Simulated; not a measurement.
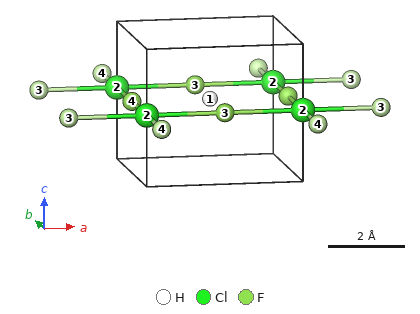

The structure as given in the input (ball-and-stick view of the cell of the calculation, seen slightly off an axis; neighbours outside the cell are drawn fainter; atoms are numbered from 1 in the order of the input).

**Run report: HClF2, single-point calculation**

System: HClF2 (P4/mmm, 4 atoms in the cell).
Method: DFT, PBE, dispersion d3bj, plane waves, PAW.

The structure was made by a generator, so it may or may not be a known phase.

Input file:
```yaml
crystal:
  lattice:
    - [4.196244559, 0.0, 0.0]
    - [0.0, 4.196244559, 0.0]
    - [0.0, 0.0, 3.6895742461]
  atoms:
    - { symbol: H, position: [0.5, 0.5, 0.5192847292], spin: 0.4 }
    - { symbol: Cl, position: [0.0, 0.0, 0.5193318396] }
    - { symbol: F, position: [0.5, 0.0, 0.5193055756] }
    - { symbol: F, position: [0.0, 0.5, 0.5193055756] }
basis:
  ecutwfc: 420
kpoints:
  mp_grid: { grid: [12, 12, 12] }
hamiltonian:
  xc: pbe
  dispersion: d3bj
scf:
  max_iter: 100
output:
  forces: true
  eigenvalues: true
  stress: true
magnetization:
  spin_polarized: true
```

Run as:
```bash
dft run input.yaml --threads 1 --pin off --max-ram 2560MiB --backend cpu --events-out ev --progress --plain --runs-dir out
```

Output:
```
Error: YAML parse error: `scf.occupations.method` is required: fixed only where the cell keeps a band gap throughout the run, explicit beside scf.occupations.values (under evaluate: without them), else a smearing such as fermi_dirac (scf.occupations.width is optional; its entry in the input reference gives the default)
```

Outcome:

| quantity | value |
| --- | --- |
| outcome | refused by the program |
| space group (tolerance 0.01 Å) | P4/mmm (123) |
| hardware | 1 thread of Arm Neoverse V2, 24 GiB of memory available, shared host |

The input was spoiled on purpose: no occupation method (`scf.occupations`). The program refused the input: “YAML parse error: `scf.occupations.method` is required: fixed only where the cell keeps a band gap throughout the run, explicit beside scf.occupations.values (under evaluate: without them), else a smearing such as fermi_dirac (scf.occupations.width is optional; its entry in the input reference gives the default)”

Time and hardware: the run behind this (4 atoms in its input) lasted 0.02 s of wall time on one thread of Arm Neoverse V2. The machine was shared, and the program was a development build.
